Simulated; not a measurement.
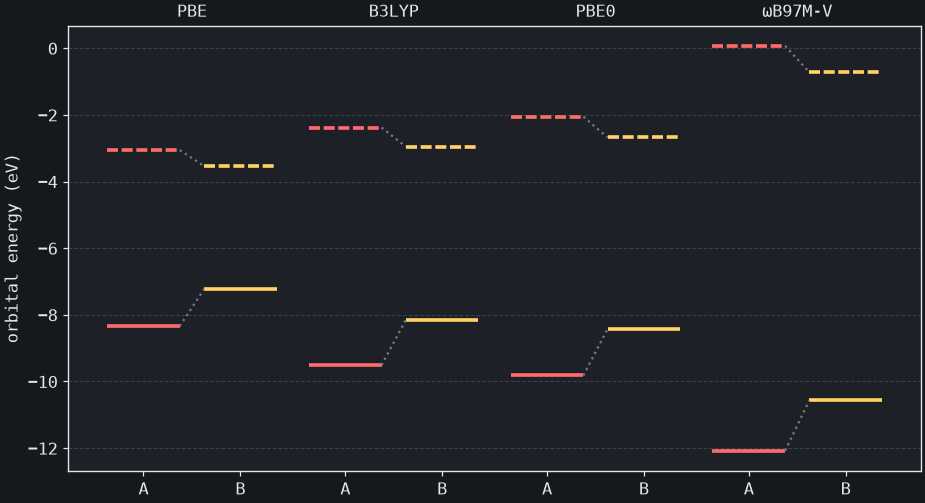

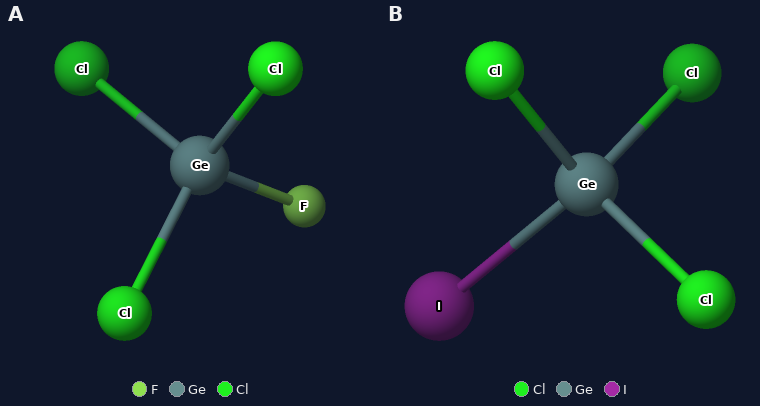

One change: A, GeCl₃F (SMILES [F][Ge]([Cl])([Cl])[Cl]), becomes B, GeICl₃ (SMILES [Cl][Ge]([Cl])([Cl])[I]). F on Ge is replaced by I. HOMO (solid) and LUMO (dashed) computed in def2-TZVPP at PBE0-D4/def2-TZVP geometries, both minima by their frequencies, gas phase. Empty levels above zero depend strongly on the basis.

Question: What does the change do to HOMO and LUMO?

Answer: PBE: the HOMO rises by 1.11 eV, the LUMO falls by 0.47 eV, and the separation goes from 5.28 to 3.70 eV. B3LYP: the HOMO rises by 1.35 eV, the LUMO falls by 0.57 eV, and the separation goes from 7.13 to 5.20 eV. PBE0: the HOMO rises by 1.39 eV, the LUMO falls by 0.62 eV, and the separation goes from 7.76 to 5.75 eV. ωB97M-V: the HOMO rises by 1.51 eV, the LUMO falls by 0.79 eV, and the separation goes from 12.15 to 9.85 eV.

Question: Do the functionals agree on the effect?

Answer: They agree on the direction for both levels; the HOMO shift lies between 1.11 and 1.51 eV and the LUMO shift between −0.79 and −0.47 eV, while the separations themselves differ by up to 6.9 eV between functionals.

Caveats: core potentials past krypton; spin-orbit coupling is left out, and with I it can shift these values.
